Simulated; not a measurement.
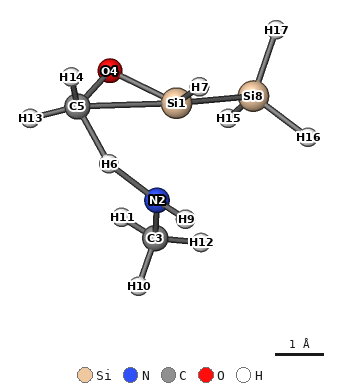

C2H11NOSi2 (coarse preliminary run), before the saddle-point search. Style: ball-and-stick. Shown from a free direction.

The reaction that was planned forms N2–H6, Si1–C5 and breaks Si1–N2, C5–H6 (atoms numbered from 1 in input order).

Level of theory: RKS PBE0-D4/def2-SVP.

Input
```yaml
crystal:
  periodic: [false, false, false]
  atoms:
    - {symbol: Si, position_ang: [-0.254128, 1.032626, -0.187845]}
    - {symbol: N, position_ang: [0.761608, -0.725105, -0.792726]}
    - {symbol: C, position_ang: [0.438729, -1.953206, -0.093296]}
    - {symbol: O, position_ang: [0.528444, 1.557647, 1.147005]}
    - {symbol: C, position_ang: [1.809036, 1.341840, 0.476586]}
    - {symbol: H, position_ang: [1.608148, 0.220608, -0.319248]}
    - {symbol: H, position_ang: [-0.107644, 1.885708, -1.401406]}
    - {symbol: Si, position_ang: [-2.460068, 0.373805, 0.273947]}
    - {symbol: H, position_ang: [0.703985, -0.827395, -1.807125]}
    - {symbol: H, position_ang: [1.118709, -2.766690, -0.397315]}
    - {symbol: H, position_ang: [0.577100, -1.802646, 0.990137]}
    - {symbol: H, position_ang: [-0.597867, -2.310330, -0.247678]}
    - {symbol: H, position_ang: [2.537012, 1.013463, 1.236891]}
    - {symbol: H, position_ang: [2.172399, 2.292572, 0.046860]}
    - {symbol: H, position_ang: [-2.508828, -0.569008, 1.436888]}
    - {symbol: H, position_ang: [-3.010505, -0.330831, -0.932574]}
    - {symbol: H, position_ang: [-3.316029, 1.566843, 0.571099]}
basis:
  gaussian: {orbitals: def2-SVP}
hamiltonian: {xc: pbe0, dispersion: d4}
saddle:
  f_tol: 0.03
  max_steps: 150
  mode_guess:
    - [0.4628, 0.9710, 0.5890]
    - [1.1044, -0.1317, 0.0640]
    - [0.0000, 0.0000, 0.0000]
    - [0.0000, 0.0000, 0.0000]
    - [-0.7977, 0.6657, 0.2693]
    - [-0.7695, -1.5050, -0.9222]
    - [0.0000, 0.0000, 0.0000]
    - [0.0000, 0.0000, 0.0000]
    - [0.0000, 0.0000, 0.0000]
    - [0.0000, 0.0000, 0.0000]
    - [0.0000, 0.0000, 0.0000]
    - [0.0000, 0.0000, 0.0000]
    - [0.0000, 0.0000, 0.0000]
    - [0.0000, 0.0000, 0.0000]
    - [0.0000, 0.0000, 0.0000]
    - [0.0000, 0.0000, 0.0000]
    - [0.0000, 0.0000, 0.0000]
```

> What does the optimiser find from here?

H6 moves most after the best rigid fit: 0.37 Å. Largest moves by element: H 0.37 Å, N 0.16 Å, C 0.13 Å, O 0.12 Å, Si 0.12 Å. Near-neighbour distances that change, for instance: C5–H6 1.390 → 1.779 Å, N2–H6 1.355 → 1.126 Å, Si1–N2 2.118 → 1.909 Å, Si1–C5 2.189 → 2.112 Å. Bond angles that change, for instance: Si1–C5–H14 108.3° → 117.6°, Si1–C5–H13 142.1° → 133.8°, O4–Si1–H7 115.7° → 122.6°. The search converged after 23 steps with a largest force component of 0.0021 eV/Å and a curvature of −5.10 eV/Å² along the mode that it followed.

Final geometry:

```xyz
17

Si   -0.1509    0.9879   -0.2133
N     0.6234   -0.6492   -0.8181
C     0.4558   -1.8534   -0.0077
O     0.5131    1.4550    1.2165
C     1.8106    1.3795    0.4654
H     1.5352   -0.0315   -0.5826
H    -0.1584    1.8653   -1.4216
Si   -2.3927    0.3464    0.2173
H     0.5239   -0.8175   -1.8204
H     1.1766   -2.6296   -0.3023
H     0.6297   -1.5938    1.0465
H    -0.5631   -2.2580   -0.0975
H     2.5270    0.8220    1.0963
H     2.2043    2.4008    0.3280
H    -2.4997   -0.6476    1.3344
H    -2.9879   -0.3024   -1.0014
H    -3.2468    1.5259    0.5609
```

After the run, drawn alike:

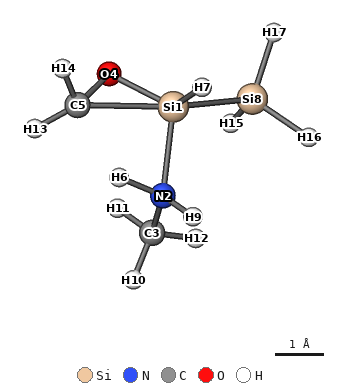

The run behind this (17 atoms in its input) took 88 s of wall time on one NVIDIA H100 GPU, with 3 threads (processor not recorded). The GPU was shared, so the time is rough. The program was a development build.
